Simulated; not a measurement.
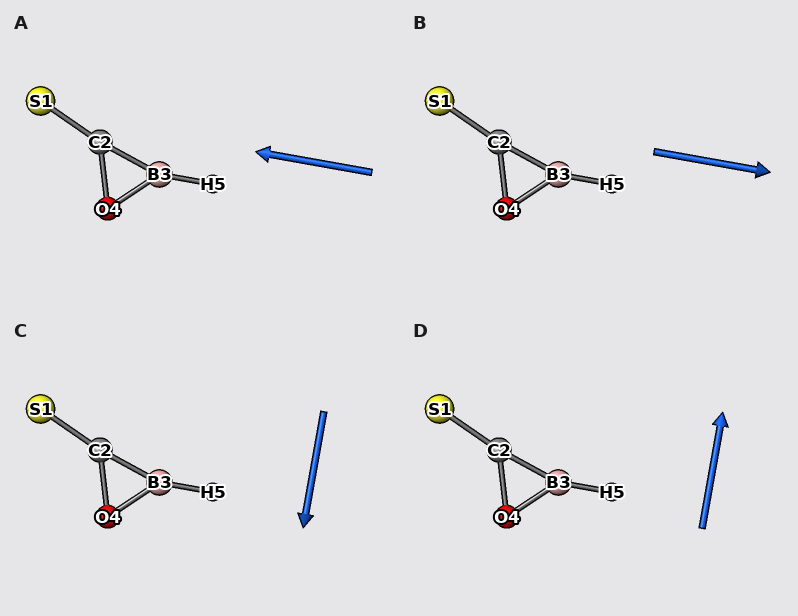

The same molecule four times, each with an arrow. The computed structure is the end point of a PBE-D4/def2-SVP optimisation. No frequency run is at hand to confirm it as a minimum. Method: RKS PBE-D4/def2-SVP.

> Which arrow points along the dipole moment, from the negative to the positive end?

B. The dipole moment is 1.71 D; it points from the side of S1 to the side of H5 (the outermost atoms at the two ends).

Run time: the run behind this (5 atoms in its input) took 7 s of wall time on 2 threads of Arm Neoverse V1. The host was shared, and the program was a development build.
